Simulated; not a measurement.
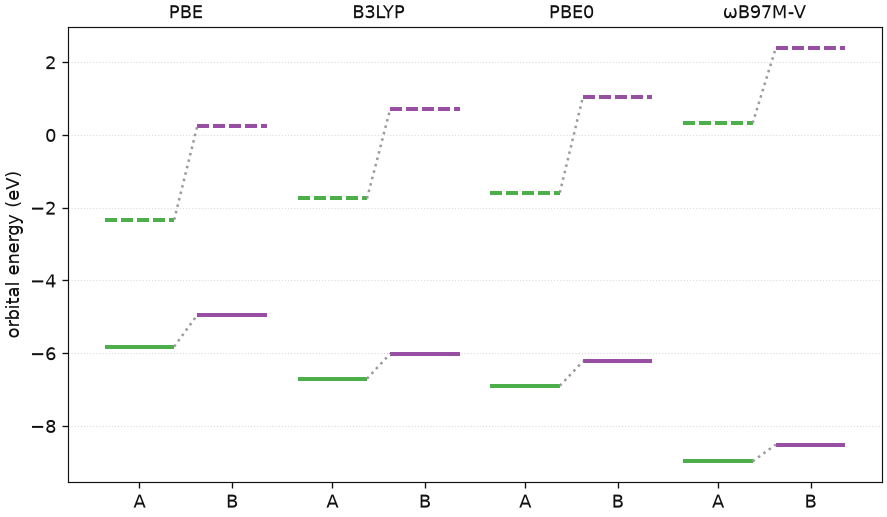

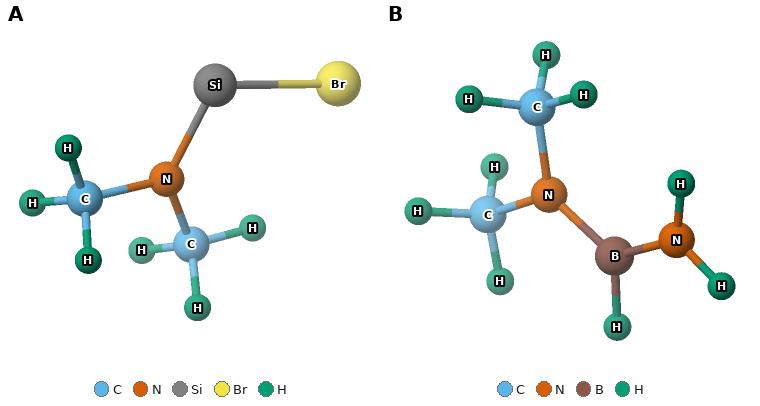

One change: A, C₂H₆BrNSi (SMILES CN(C)[Si]Br), becomes B, C₂H₉BN₂ (SMILES CN(C)BN). SiBr (bound through Si) on N is replaced by BNH₃ (bound through B). HOMO (solid) and LUMO (dashed) computed in def2-TZVPP at PBE0-D4/def2-TZVP geometries, both minima by their frequencies, gas phase. Empty levels above zero depend strongly on the basis.

> What does the change do to HOMO and LUMO?

PBE: the HOMO rises by 0.87 eV, the LUMO rises by 2.58 eV, and the separation goes from 3.49 to 5.19 eV. B3LYP: the HOMO rises by 0.69 eV, the LUMO rises by 2.45 eV, and the separation goes from 4.95 to 6.72 eV. PBE0: the HOMO rises by 0.67 eV, the LUMO rises by 2.64 eV, and the separation goes from 5.31 to 7.28 eV. ωB97M-V: the HOMO rises by 0.46 eV, the LUMO rises by 2.06 eV, and the separation goes from 9.30 to 10.90 eV.

> Do the functionals agree on the effect?

They agree on the direction for both levels; the HOMO shift lies between 0.46 and 0.87 eV and the LUMO shift between 2.06 and 2.64 eV, while the separations themselves differ by up to 5.8 eV between functionals.

Note: one conformer of each flexible molecule.
